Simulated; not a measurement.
# Layer-resolved density of states of B/Fe(100)

The density of states of B/Fe(100), projected onto the atoms of each layer (PBEsol, 5 × 5 k-points in the plane). Symbols along the top name the layers, the dashed line is the Fermi level. The brightest or darkest 1 % of values share one colour.

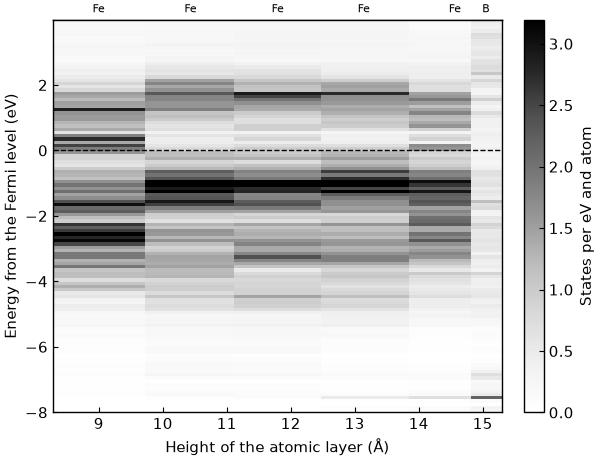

Within 1 eV of the Fermi level the Fe layer at 9.0 Å has the most states, 1.37 per eV and atom, and the B layer at 15.1 Å the fewest, 0.40. There is one B atom to 16.5 Å² of surface. B sits on the upper face alone, in hollows; whether it would rather sit elsewhere isn't told here. The lower face is bare.

Unless a measurement is named, the values are calculated.

Measured cost: 11 min on 4 threads of Arm Neoverse V2, shared host (relaxation of atoms and DOS, PBEsol, spin-polarised, Fe10B, 22 atoms, k-mesh 5×5×1, cutoff 420 eV).
